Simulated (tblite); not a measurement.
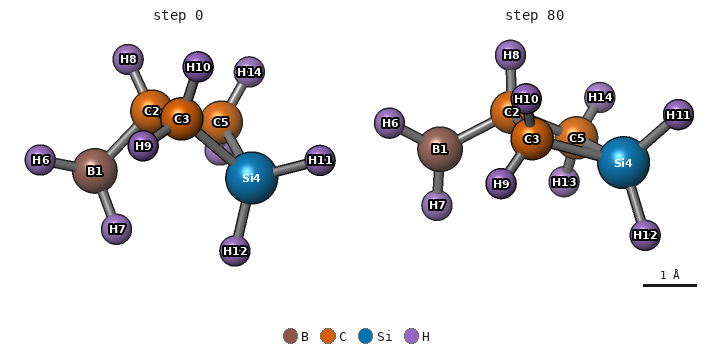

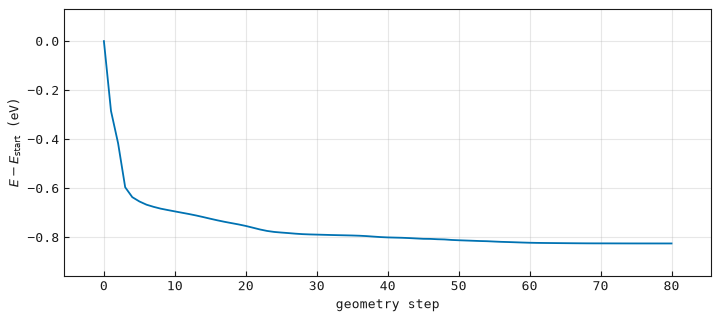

First and last geometry of a relaxation of C$_{3}$H$_{9}$BSi, with the history of the run. Style: ball-and-stick. Shown at a tilt.

The calculation used GFN2-xTB geometry optimisation, gas phase in tblite 0.8.0. 

**Read the history and describe the run.**

It converged. The energy falls by 0.825 eV in 80 geometry steps. H12 moves most after the best rigid fit: 1.16 Å. By element the largest moves are H 1.16 Å, B 0.47 Å, Si 0.43 Å, C 0.40 Å. Some distances before and after: C2–C3 1.509 → 1.571 Å, C2–C5 1.490 → 1.549 Å, C3–Si4 1.862 → 1.911 Å, Si4–C5 1.859 → 1.904 Å. Bond angles that change, for instance: B1–C2–C3 108.1° → 99.8°, H9–C3–H10 114.3° → 107.2°, H11–Si4–H12 117.6° → 110.7°.

The GFN2-xTB geometry optimisation behind this (14 atoms in its input) took 0.31 s of wall time on one thread of Arm Neoverse V2, with a peak memory of 0.18 GiB. The host was shared with other jobs.
